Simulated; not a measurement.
## Molecular dynamics of SnH₄O₃ (part 1 of 5)

The run: molecular dynamics of SnH₄O₃. Method and program: RKS PBE0-D4/def2-mTZVP.

It belongs to a series of runs on one base structure; here: dynamics from the last frame of an earlier run. Figures and captions count atoms from 1; the log counts them from 0 in places.

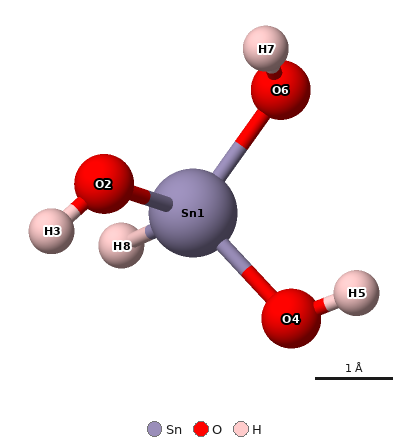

*The starting structure (ball-and-stick view, seen at a tilt; atoms are numbered from 1 in the order of the input). Sticks mark near contacts.*

Bond lengths as drawn: H–O 0.96 Å, H–Sn 1.66 Å and O–Sn 1.95 to 1.98 Å.

Input file
```yaml
crystal:
  periodic: [false, false, false]
  atoms:
    - { symbol: Sn, position_ang: [-0.336871, -0.455938, -0.107519] }
    - { symbol: O, position_ang: [-0.192777, -0.384093, 1.837727] }
    - { symbol: H, position_ang: [0.16919, -1.128558, 2.321254] }
    - { symbol: O, position_ang: [1.427617, -0.238297, -0.906883] }
    - { symbol: H, position_ang: [1.642473, 0.665417, -1.165253] }
    - { symbol: O, position_ang: [-1.174288, 1.288229, -0.516833] }
    - { symbol: H, position_ang: [-1.227689, 1.80338, 0.291635] }
    - { symbol: H, position_ang: [-1.068418, -1.886113, -0.542525] }
basis:
  gaussian: { orbitals: def2-mTZVP }
hamiltonian:
  xc: pbe0
  dispersion: d4
md:
  timestep: 0.5
  n_steps: 250
  ensemble: nvt_langevin
  temperature: 1500.0
  initial_velocities: maxwell_boltzmann
  seed: 261305
  friction: 0.02
```

Run on 4 threads of Intel Xeon @ 2.50GHz (Skylake/Cascade Lake), 12 GiB of memory available, shared host.

Launch command:
```bash
dft run input.yaml --threads 4 --pin off --max-ram 5120MiB --backend cpu --events-out ev --progress --plain --runs-dir out
```

The program's output
```
Engine: dft, x86_64-unknown-linux-gnu
Functional definition: PBE0
  parameter a = 0.25
  parameter kappa = 0.804
  parameter beta = 0.06672455060314922
  exchange = (1 - a)*pbe_x(kappa = kappa, mu = beta*pi^2/3) + a*exact_x
  correlation = pbe_c(beta = beta)
1060 factors; their error is unknown
mean field evaluation 1: about -12020.0621 eV, gradient 9.4e1 eV
mean field evaluation 2: about -11980.3602 eV, gradient 1.7e2 eV
mean field evaluation 4: about -12034.4163 eV, gradient 4.0e0 eV
mean field evaluation 8: about -12034.4480 eV, gradient 2.8e-1 eV
mean field evaluation 16: about -12034.5244 eV, gradient 9.1e-5 eV
mean field -12034.52436203 eV, -442.2606130111 hartree, gradient 2.3e-5 eV, S^2 0.000000; 0 other end points of the search recorded, 0 dependent functions left out
the calculation of the forces begins
reference -12034.52440024 eV, -442.2606144154 hartree; 25, 25 occupied and 95, 95 virtual orbitals, 1060 factors
md step     0: t =     0.00 fs  T =  1312.5 K  F+E_penalty+E_count = -12034.64217623 eV  E_kin = 1.357230 eV  (28 SCF iters)
these checks for a lower state are left out or cut short: starts, cluster_reference, orbital_swaps, neighbouring_geometries, increment
1060 factors; their error is unknown
mean field -12034.52150897 eV, -442.2605081631 hartree, gradient 1.6e-5 eV, S^2 0.000000; 0 other end points of the search recorded, 0 dependent functions left out
the calculation of the forces begins
reference -12034.52154716 eV, -442.2605095664 hartree; 25, 25 occupied and 95, 95 virtual orbitals, 1060 factors
md step     1: t =     0.50 fs  T =  1351.4 K  F+E_penalty+E_count = -12034.63928927 eV  E_kin = 1.397494 eV  (30 SCF iters, 3 dispersion substeps)
[... from here on the SCF iterations and repeated set-up lines of each step are left out, up to the last step ...]
md step     2: t =     1.00 fs  T =  1374.6 K  F+E_penalty+E_count = -12034.62627684 eV  E_kin = 1.421396 eV  (31 SCF iters, 3 dispersion substeps)
md step     3: t =     1.50 fs  T =  1432.2 K  F+E_penalty+E_count = -12034.61056199 eV  E_kin = 1.481028 eV  (31 SCF iters, 3 dispersion substeps)
md step     4: t =     2.00 fs  T =  1313.2 K  F+E_penalty+E_count = -12034.58927114 eV  E_kin = 1.357954 eV  (30 SCF iters, 3 dispersion substeps)
md step     5: t =     2.50 fs  T =  1406.0 K  F+E_penalty+E_count = -12034.56508471 eV  E_kin = 1.453892 eV  (31 SCF iters, 3 dispersion substeps)
md step     6: t =     3.00 fs  T =  1429.4 K  F+E_penalty+E_count = -12034.54180028 eV  E_kin = 1.478078 eV  (30 SCF iters, 3 dispersion substeps)
md step     7: t =     3.50 fs  T =  1530.4 K  F+E_penalty+E_count = -12034.50883862 eV  E_kin = 1.582600 eV  (29 SCF iters, 3 dispersion substeps)
md step     8: t =     4.00 fs  T =  1435.4 K  F+E_penalty+E_count = -12034.46640029 eV  E_kin = 1.484327 eV  (30 SCF iters, 3 dispersion substeps)
md step     9: t =     4.50 fs  T =  1342.1 K  F+E_penalty+E_count = -12034.41553326 eV  E_kin = 1.387829 eV  (31 SCF iters, 3 dispersion substeps)
md step    10: t =     5.00 fs  T =  1373.5 K  F+E_penalty+E_count = -12034.35661022 eV  E_kin = 1.420352 eV  (31 SCF iters, 3 dispersion substeps)
md step    11: t =     5.50 fs  T =  1252.4 K  F+E_penalty+E_count = -12034.29733188 eV  E_kin = 1.295071 eV  (31 SCF iters, 3 dispersion substeps)
md step    12: t =     6.00 fs  T =  1183.5 K  F+E_penalty+E_count = -12034.25505876 eV  E_kin = 1.223823 eV  (31 SCF iters, 3 dispersion substeps)
md step    13: t =     6.50 fs  T =  1137.3 K  F+E_penalty+E_count = -12034.23173453 eV  E_kin = 1.176091 eV  (31 SCF iters, 3 dispersion substeps)
md step    14: t =     7.00 fs  T =  1099.8 K  F+E_penalty+E_count = -12034.21350737 eV  E_kin = 1.137236 eV  (31 SCF iters, 3 dispersion substeps)
md step    15: t =     7.50 fs  T =  1112.9 K  F+E_penalty+E_count = -12034.19259799 eV  E_kin = 1.150804 eV  (31 SCF iters, 3 dispersion substeps)
md step    16: t =     8.00 fs  T =  1125.4 K  F+E_penalty+E_count = -12034.16571727 eV  E_kin = 1.163707 eV  (31 SCF iters, 3 dispersion substeps)
md step    17: t =     8.50 fs  T =  1018.6 K  F+E_penalty+E_count = -12034.13229273 eV  E_kin = 1.053335 eV  (31 SCF iters, 3 dispersion substeps)
md step    18: t =     9.00 fs  T =  1098.5 K  F+E_penalty+E_count = -12034.09820641 eV  E_kin = 1.135939 eV  (28 SCF iters, 3 dispersion substeps)
md step    19: t =     9.50 fs  T =  1046.7 K  F+E_penalty+E_count = -12034.07105580 eV  E_kin = 1.082369 eV  (31 SCF iters, 3 dispersion substeps)
md step    20: t =    10.00 fs  T =  1035.7 K  F+E_penalty+E_count = -12034.05463594 eV  E_kin = 1.071030 eV  (31 SCF iters, 3 dispersion substeps)
md step    21: t =    10.50 fs  T =  1026.8 K  F+E_penalty+E_count = -12034.04655106 eV  E_kin = 1.061742 eV  (31 SCF iters, 3 dispersion substeps)
md step    22: t =    11.00 fs  T =   978.3 K  F+E_penalty+E_count = -12034.03933233 eV  E_kin = 1.011665 eV  (31 SCF iters, 3 dispersion substeps)
md step    23: t =    11.50 fs  T =   876.1 K  F+E_penalty+E_count = -12034.02606992 eV  E_kin = 0.905976 eV  (31 SCF iters, 3 dispersion substeps)
md step    24: t =    12.00 fs  T =   878.7 K  F+E_penalty+E_count = -12034.00049948 eV  E_kin = 0.908659 eV  (31 SCF iters, 3 dispersion substeps)
md step    25: t =    12.50 fs  T =   853.7 K  F+E_penalty+E_count = -12033.96318678 eV  E_kin = 0.882761 eV  (31 SCF iters, 3 dispersion substeps)
md step    26: t =    13.00 fs  T =   848.5 K  F+E_penalty+E_count = -12033.92819714 eV  E_kin = 0.877430 eV  (31 SCF iters, 3 dispersion substeps)
md step    27: t =    13.50 fs  T =   834.7 K  F+E_penalty+E_count = -12033.91016902 eV  E_kin = 0.863183 eV  (32 SCF iters, 3 dispersion substeps)
md step    28: t =    14.00 fs  T =   888.9 K  F+E_penalty+E_count = -12033.90764871 eV  E_kin = 0.919162 eV  (31 SCF iters, 3 dispersion substeps)
md step    29: t =    14.50 fs  T =   847.4 K  F+E_penalty+E_count = -12033.90391814 eV  E_kin = 0.876254 eV  (32 SCF iters, 3 dispersion substeps)
md step    30: t =    15.00 fs  T =   767.6 K  F+E_penalty+E_count = -12033.89028350 eV  E_kin = 0.793744 eV  (32 SCF iters, 3 dispersion substeps)
md step    31: t =    15.50 fs  T =   811.9 K  F+E_penalty+E_count = -12033.86369298 eV  E_kin = 0.839589 eV  (31 SCF iters, 3 dispersion substeps)
md step    32: t =    16.00 fs  T =   706.2 K  F+E_penalty+E_count = -12033.82950035 eV  E_kin = 0.730243 eV  (31 SCF iters, 3 dispersion substeps)
md step    33: t =    16.50 fs  T =   790.9 K  F+E_penalty+E_count = -12033.79533634 eV  E_kin = 0.817885 eV  (31 SCF iters, 3 dispersion substeps)
md step    34: t =    17.00 fs  T =   730.7 K  F+E_penalty+E_count = -12033.76370393 eV  E_kin = 0.755610 eV  (31 SCF iters, 3 dispersion substeps)
md step    35: t =    17.50 fs  T =   641.3 K  F+E_penalty+E_count = -12033.74324060 eV  E_kin = 0.663148 eV  (31 SCF iters, 3 dispersion substeps)
md step    36: t =    18.00 fs  T =   603.6 K  F+E_penalty+E_count = -12033.74316710 eV  E_kin = 0.624149 eV  (29 SCF iters, 3 dispersion substeps)
md step    37: t =    18.50 fs  T =   658.0 K  F+E_penalty+E_count = -12033.75252682 eV  E_kin = 0.680452 eV  (31 SCF iters, 3 dispersion substeps)
md step    38: t =    19.00 fs  T =   734.3 K  F+E_penalty+E_count = -12033.75451637 eV  E_kin = 0.759283 eV  (31 SCF iters, 3 dispersion substeps)
md step    39: t =    19.50 fs  T =   741.3 K  F+E_penalty+E_count = -12033.74182255 eV  E_kin = 0.766516 eV  (31 SCF iters, 3 dispersion substeps)
md step    40: t =    20.00 fs  T =   823.5 K  F+E_penalty+E_count = -12033.71355882 eV  E_kin = 0.851574 eV  (32 SCF iters, 3 dispersion substeps)
md step    41: t =    20.50 fs  T =   879.2 K  F+E_penalty+E_count = -12033.68586752 eV  E_kin = 0.909175 eV  (31 SCF iters, 3 dispersion substeps)
md step    42: t =    21.00 fs  T =   960.2 K  F+E_penalty+E_count = -12033.68294500 eV  E_kin = 0.992943 eV  (31 SCF iters, 3 dispersion substeps)
md step    43: t =    21.50 fs  T =   998.4 K  F+E_penalty+E_count = -12033.70690558 eV  E_kin = 1.032388 eV  (32 SCF iters, 3 dispersion substeps)
md step    44: t =    22.00 fs  T =   961.1 K  F+E_penalty+E_count = -12033.74047839 eV  E_kin = 0.993894 eV  (32 SCF iters, 3 dispersion substeps)
md step    45: t =    22.50 fs  T =   984.3 K  F+E_penalty+E_count = -12033.76465942 eV  E_kin = 1.017793 eV  (31 SCF iters, 3 dispersion substeps)
md step    46: t =    23.00 fs  T =  1149.0 K  F+E_penalty+E_count = -12033.77560491 eV  E_kin = 1.188130 eV  (31 SCF iters, 3 dispersion substeps)
md step    47: t =    23.50 fs  T =  1057.5 K  F+E_penalty+E_count = -12033.77184580 eV  E_kin = 1.093521 eV  (31 SCF iters, 3 dispersion substeps)
md step    48: t =    24.00 fs  T =  1072.9 K  F+E_penalty+E_count = -12033.76438677 eV  E_kin = 1.109462 eV  (31 SCF iters, 3 dispersion substeps)
md step    49: t =    24.50 fs  T =  1093.0 K  F+E_penalty+E_count = -12033.76272311 eV  E_kin = 1.130297 eV  (31 SCF iters, 3 dispersion substeps)
md step    50: t =    25.00 fs  T =  1100.4 K  F+E_penalty+E_count = -12033.76375538 eV  E_kin = 1.137930 eV  (31 SCF iters, 3 dispersion substeps)
md step    51: t =    25.50 fs  T =  1141.4 K  F+E_penalty+E_count = -12033.76711039 eV  E_kin = 1.180291 eV  (31 SCF iters, 3 dispersion substeps)
md step    52: t =    26.00 fs  T =  1135.6 K  F+E_penalty+E_count = -12033.77510746 eV  E_kin = 1.174285 eV  (30 SCF iters, 3 dispersion substeps)
md step    53: t =    26.50 fs  T =  1233.5 K  F+E_penalty+E_count = -12033.79498612 eV  E_kin = 1.275512 eV  (31 SCF iters, 3 dispersion substeps)
md step    54: t =    27.00 fs  T =  1251.3 K  F+E_penalty+E_count = -12033.81921319 eV  E_kin = 1.293991 eV  (31 SCF iters, 3 dispersion substeps)
md step    55: t =    27.50 fs  T =  1538.3 K  F+E_penalty+E_count = -12033.83815743 eV  E_kin = 1.590723 eV  (29 SCF iters, 3 dispersion substeps)
md step    56: t =    28.00 fs  T =  1483.4 K  F+E_penalty+E_count = -12033.84377938 eV  E_kin = 1.533947 eV  (30 SCF iters, 3 dispersion substeps)
md step    57: t =    28.50 fs  T =  1619.9 K  F+E_penalty+E_count = -12033.83130150 eV  E_kin = 1.675147 eV  (31 SCF iters, 3 dispersion substeps)
md step    58: t =    29.00 fs  T =  1641.6 K  F+E_penalty+E_count = -12033.80947784 eV  E_kin = 1.697540 eV  (31 SCF iters, 3 dispersion substeps)
md step    59: t =    29.50 fs  T =  1698.3 K  F+E_penalty+E_count = -12033.79480589 eV  E_kin = 1.756223 eV  (31 SCF iters, 3 dispersion substeps)
md step    60: t =    30.00 fs  T =  1569.5 K  F+E_penalty+E_count = -12033.78874141 eV  E_kin = 1.623006 eV  (30 SCF iters, 3 dispersion substeps)
md step    61: t =    30.50 fs  T =  1549.6 K  F+E_penalty+E_count = -12033.78309174 eV  E_kin = 1.602461 eV  (30 SCF iters, 3 dispersion substeps)
md step    62: t =    31.00 fs  T =  1516.2 K  F+E_penalty+E_count = -12033.77381526 eV  E_kin = 1.567858 eV  (30 SCF iters, 3 dispersion substeps)
md step    63: t =    31.50 fs  T =  1543.0 K  F+E_penalty+E_count = -12033.75796424 eV  E_kin = 1.595544 eV  (31 SCF iters, 3 dispersion substeps)
md step    64: t =    32.00 fs  T =  1495.6 K  F+E_penalty+E_count = -12033.72330476 eV  E_kin = 1.546528 eV  (30 SCF iters, 3 dispersion substeps)
md step    65: t =    32.50 fs  T =  1354.4 K  F+E_penalty+E_count = -12033.67979090 eV  E_kin = 1.400570 eV  (31 SCF iters, 3 dispersion substeps)
md step    66: t =    33.00 fs  T =  1356.9 K  F+E_penalty+E_count = -12033.64752769 eV  E_kin = 1.403152 eV  (30 SCF iters, 3 dispersion substeps)
md step    67: t =    33.50 fs  T =  1351.1 K  F+E_penalty+E_count = -12033.62976763 eV  E_kin = 1.397179 eV  (31 SCF iters, 3 dispersion substeps)
md step    68: t =    34.00 fs  T =  1371.1 K  F+E_penalty+E_count = -12033.62668924 eV  E_kin = 1.417854 eV  (29 SCF iters, 3 dispersion substeps)
md step    69: t =    34.50 fs  T =  1488.0 K  F+E_penalty+E_count = -12033.63489811 eV  E_kin = 1.538729 eV  (30 SCF iters, 3 dispersion substeps)
md step    70: t =    35.00 fs  T =  1538.9 K  F+E_penalty+E_count = -12033.66106819 eV  E_kin = 1.591368 eV  (30 SCF iters, 3 dispersion substeps)
md step    71: t =    35.50 fs  T =  1644.2 K  F+E_penalty+E_count = -12033.70807566 eV  E_kin = 1.700228 eV  (30 SCF iters, 3 dispersion substeps)
md step    72: t =    36.00 fs  T =  1611.8 K  F+E_penalty+E_count = -12033.75739188 eV  E_kin = 1.666739 eV  (30 SCF iters, 3 dispersion substeps)
md step    73: t =    36.50 fs  T =  1746.2 K  F+E_penalty+E_count = -12033.78571723 eV  E_kin = 1.805746 eV  (30 SCF iters, 3 dispersion substeps)
md step    74: t =    37.00 fs  T =  1797.6 K  F+E_penalty+E_count = -12033.78356718 eV  E_kin = 1.858852 eV  (29 SCF iters, 3 dispersion substeps)
md step    75: t =    37.50 fs  T =  1977.6 K  F+E_penalty+E_count = -12033.75860999 eV  E_kin = 2.045000 eV  (27 SCF iters, 3 dispersion substeps)
md step    76: t =    38.00 fs  T =  1948.0 K  F+E_penalty+E_count = -12033.73897210 eV  E_kin = 2.014423 eV  (30 SCF iters, 3 dispersion substeps)
md step    77: t =    38.50 fs  T =  1914.6 K  F+E_penalty+E_count = -12033.74970587 eV  E_kin = 1.979807 eV  (30 SCF iters, 3 dispersion substeps)
md step    78: t =    39.00 fs  T =  2028.4 K  F+E_penalty+E_count = -12033.76742373 eV  E_kin = 2.097551 eV  (30 SCF iters, 3 dispersion substeps)
md step    79: t =    39.50 fs  T =  1848.7 K  F+E_penalty+E_count = -12033.77572837 eV  E_kin = 1.911681 eV  (30 SCF iters, 3 dispersion substeps)
md step    80: t =    40.00 fs  T =  1815.0 K  F+E_penalty+E_count = -12033.76385714 eV  E_kin = 1.876880 eV  (30 SCF iters, 3 dispersion substeps)
md step    81: t =    40.50 fs  T =  1748.7 K  F+E_penalty+E_count = -12033.72505000 eV  E_kin = 1.808281 eV  (30 SCF iters, 3 dispersion substeps)
md step    82: t =    41.00 fs  T =  1818.8 K  F+E_penalty+E_count = -12033.66963154 eV  E_kin = 1.880816 eV  (30 SCF iters, 3 dispersion substeps)
md step    83: t =    41.50 fs  T =  1751.8 K  F+E_penalty+E_count = -12033.61066990 eV  E_kin = 1.811542 eV  (30 SCF iters, 3 dispersion substeps)
md step    84: t =    42.00 fs  T =  1633.2 K  F+E_penalty+E_count = -12033.56912237 eV  E_kin = 1.688868 eV  (30 SCF iters, 3 dispersion substeps)
md step    85: t =    42.50 fs  T =  1539.2 K  F+E_penalty+E_count = -12033.55618783 eV  E_kin = 1.591640 eV  (30 SCF iters, 3 dispersion substeps)
md step    86: t =    43.00 fs  T =  1502.2 K  F+E_penalty+E_count = -12033.57215185 eV  E_kin = 1.553348 eV  (30 SCF iters, 3 dispersion substeps)
md step    87: t =    43.50 fs  T =  1550.2 K  F+E_penalty+E_count = -12033.62433603 eV  E_kin = 1.602984 eV  (29 SCF iters, 3 dispersion substeps)
md step    88: t =    44.00 fs  T =  1538.6 K  F+E_penalty+E_count = -12033.69414971 eV  E_kin = 1.591000 eV  (30 SCF iters, 3 dispersion substeps)
md step    89: t =    44.50 fs  T =  1723.5 K  F+E_penalty+E_count = -12033.76017169 eV  E_kin = 1.782253 eV  (29 SCF iters, 3 dispersion substeps)
md step    90: t =    45.00 fs  T =  1654.2 K  F+E_penalty+E_count = -12033.81288895 eV  E_kin = 1.710610 eV  (30 SCF iters, 3 dispersion substeps)
md step    91: t =    45.50 fs  T =  1565.9 K  F+E_penalty+E_count = -12033.85411045 eV  E_kin = 1.619294 eV  (29 SCF iters, 3 dispersion substeps)
md step    92: t =    46.00 fs  T =  1691.4 K  F+E_penalty+E_count = -12033.88970209 eV  E_kin = 1.749067 eV  (30 SCF iters, 3 dispersion substeps)
md step    93: t =    46.50 fs  T =  1620.1 K  F+E_penalty+E_count = -12033.92075418 eV  E_kin = 1.675264 eV  (30 SCF iters, 3 dispersion substeps)
md step    94: t =    47.00 fs  T =  1492.1 K  F+E_penalty+E_count = -12033.95801299 eV  E_kin = 1.542915 eV  (27 SCF iters, 3 dispersion substeps)
md step    95: t =    47.50 fs  T =  1577.2 K  F+E_penalty+E_count = -12034.00279594 eV  E_kin = 1.630921 eV  (29 SCF iters, 3 dispersion substeps)
md step    96: t =    48.00 fs  T =  1653.8 K  F+E_penalty+E_count = -12034.03924898 eV  E_kin = 1.710181 eV  (30 SCF iters, 3 dispersion substeps)
md step    97: t =    48.50 fs  T =  1525.4 K  F+E_penalty+E_count = -12034.05878593 eV  E_kin = 1.577388 eV  (30 SCF iters, 3 dispersion substeps)
md step    98: t =    49.00 fs  T =  1476.9 K  F+E_penalty+E_count = -12034.06834158 eV  E_kin = 1.527182 eV  (29 SCF iters, 3 dispersion substeps)
md step    99: t =    49.50 fs  T =  1502.9 K  F+E_penalty+E_count = -12034.07528276 eV  E_kin = 1.554098 eV  (29 SCF iters, 3 dispersion substeps)
md step   100: t =    50.00 fs  T =  1688.0 K  F+E_penalty+E_count = -12034.08024769 eV  E_kin = 1.745573 eV  (29 SCF iters, 3 dispersion substeps)
md step   101: t =    50.50 fs  T =  1744.1 K  F+E_penalty+E_count = -12034.07465281 eV  E_kin = 1.803575 eV  (31 SCF iters, 3 dispersion substeps)
md step   102: t =    51.00 fs  T =  1753.6 K  F+E_penalty+E_count = -12034.06106238 eV  E_kin = 1.813321 eV  (30 SCF iters, 3 dispersion substeps)
md step   103: t =    51.50 fs  T =  1640.0 K  F+E_penalty+E_count = -12034.04926588 eV  E_kin = 1.695905 eV  (30 SCF iters, 3 dispersion substeps)
md step   104: t =    52.00 fs  T =  1674.2 K  F+E_penalty+E_count = -12034.03589379 eV  E_kin = 1.731246 eV  (30 SCF iters, 3 dispersion substeps)
md step   105: t =    52.50 fs  T =  1635.2 K  F+E_penalty+E_count = -12034.01805349 eV  E_kin = 1.690879 eV  (30 SCF iters, 3 dispersion substeps)
md step   106: t =    53.00 fs  T =  1616.4 K  F+E_penalty+E_count = -12033.99216695 eV  E_kin = 1.671510 eV  (29 SCF iters, 3 dispersion substeps)
md step   107: t =    53.50 fs  T =  1556.8 K  F+E_penalty+E_count = -12033.95704769 eV  E_kin = 1.609876 eV  (29 SCF iters, 3 dispersion substeps)
md step   108: t =    54.00 fs  T =  1558.7 K  F+E_penalty+E_count = -12033.92815930 eV  E_kin = 1.611813 eV  (30 SCF iters, 3 dispersion substeps)
md step   109: t =    54.50 fs  T =  1557.3 K  F+E_penalty+E_count = -12033.91519256 eV  E_kin = 1.610342 eV  (32 SCF iters, 3 dispersion substeps)
md step   110: t =    55.00 fs  T =  1537.7 K  F+E_penalty+E_count = -12033.91338882 eV  E_kin = 1.590112 eV  (32 SCF iters, 3 dispersion substeps)
md step   111: t =    55.50 fs  T =  1403.9 K  F+E_penalty+E_count = -12033.91490200 eV  E_kin = 1.451766 eV  (31 SCF iters, 3 dispersion substeps)
md step   112: t =    56.00 fs  T =  1502.8 K  F+E_penalty+E_count = -12033.90563565 eV  E_kin = 1.553980 eV  (29 SCF iters, 3 dispersion substeps)
md step   113: t =    56.50 fs  T =  1714.2 K  F+E_penalty+E_count = -12033.88281934 eV  E_kin = 1.772610 eV  (31 SCF iters, 3 dispersion substeps)
md step   114: t =    57.00 fs  T =  1743.9 K  F+E_penalty+E_count = -12033.85563069 eV  E_kin = 1.803313 eV  (31 SCF iters, 3 dispersion substeps)
md step   115: t =    57.50 fs  T =  1776.0 K  F+E_penalty+E_count = -12033.81781897 eV  E_kin = 1.836487 eV  (32 SCF iters, 3 dispersion substeps)
md step   116: t =    58.00 fs  T =  1791.4 K  F+E_penalty+E_count = -12033.76361961 eV  E_kin = 1.852440 eV  (32 SCF iters, 3 dispersion substeps)
md step   117: t =    58.50 fs  T =  1768.7 K  F+E_penalty+E_count = -12033.71150456 eV  E_kin = 1.828947 eV  (32 SCF iters, 3 dispersion substeps)
md step   118: t =    59.00 fs  T =  1729.6 K  F+E_penalty+E_count = -12033.67436839 eV  E_kin = 1.788543 eV  (32 SCF iters, 3 dispersion substeps)
md step   119: t =    59.50 fs  T =  1665.5 K  F+E_penalty+E_count = -12033.64068222 eV  E_kin = 1.722305 eV  (32 SCF iters, 3 dispersion substeps)
md step   120: t =    60.00 fs  T =  1604.7 K  F+E_penalty+E_count = -12033.59221211 eV  E_kin = 1.659375 eV  (32 SCF iters, 3 dispersion substeps)
md step   121: t =    60.50 fs  T =  1537.2 K  F+E_penalty+E_count = -12033.51109182 eV  E_kin = 1.589570 eV  (32 SCF iters, 3 dispersion substeps)
md step   122: t =    61.00 fs  T =  1398.8 K  F+E_penalty+E_count = -12033.42390720 eV  E_kin = 1.446467 eV  (32 SCF iters, 3 dispersion substeps)
md step   123: t =    61.50 fs  T =  1486.5 K  F+E_penalty+E_count = -12033.37685484 eV  E_kin = 1.537152 eV  (32 SCF iters, 3 dispersion substeps)
md step   124: t =    62.00 fs  T =  1423.9 K  F+E_penalty+E_count = -12033.35752265 eV  E_kin = 1.472404 eV  (32 SCF iters, 3 dispersion substeps)
md step   125: t =    62.50 fs  T =  1470.3 K  F+E_penalty+E_count = -12033.33935341 eV  E_kin = 1.520383 eV  (31 SCF iters, 3 dispersion substeps)
```

The PBE0-D4/def2-mTZVP dynamics run behind this (8 atoms in its input) took 5.6 min of wall time on 4 threads of Intel Xeon Platinum 8259CL (Skylake/Cascade Lake). The machine was shared with other jobs. The program was a development build.
